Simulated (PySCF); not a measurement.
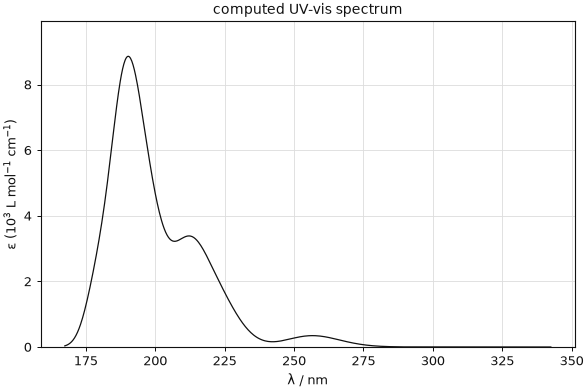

Computed absorption of C₄H₇FGeO₂, SMILES CCC1=C[O][Ge@H]([F])[O]1, singlet. Vertical TDDFT excitations, B3LYP/def2-SVPD in PySCF, at a GFN2-xTB geometry (no frequency check), gas phase. The lowest 8 singlet states are shown; each is broadened by a Gaussian of 1/e half-width 0.25 eV.

Does any vertical transition fall in the visible?

Answer. No singlet lies below 3.1 eV (beyond 400 nm), so at this level no vertical transition falls in the visible.

Which of the computed transitions is the brightest, and what character does the calculation give it?

Answer. S6 at 6.52 eV (190 nm), f = 0.101, mixed, the largest part being HOMO → LUMO+5 (31 %).

List the transitions behind the spectrum.

Answer.
| state | E (eV) | λ (nm) | f | main character |
| --- | --- | --- | --- | --- |
| S1 | 4.82 | 257 | 0.005 | HOMO → LUMO (97 %) |
| S2 | 4.94 | 251 | 0.001 | HOMO → LUMO+1 (99 %) |
| S3 | 5.55 | 223 | 0.018 | HOMO → LUMO+2 (92 %) |
| S4 | 5.84 | 212 | 0.044 | HOMO → LUMO+3 (86 %) |
| S5 | 6.24 | 199 | 0.047 | HOMO → LUMO+4 (48 %) |
| S6 | 6.52 | 190 | 0.101 | HOMO → LUMO+5 (31 %) |
| S7 | 6.67 | 186 | 0.028 | HOMO → LUMO+6 (66 %) |
| S8 | 6.91 | 180 | 0.029 | HOMO → LUMO+7 (86 %) |

Note: states above the negative HOMO energy depend on the basis; the tight-binding geometry is rougher than a DFT one and adds to the error; one conformer of a flexible molecule; core orbitals are frozen in the response.

The TDDFT B3LYP/def2-SVPD run behind this (15 atoms in its input) needed 1.7 min of wall time on one thread of Arm Neoverse N1, with a peak memory of 0.92 GiB. The host was shared with other jobs, which can slow a run.
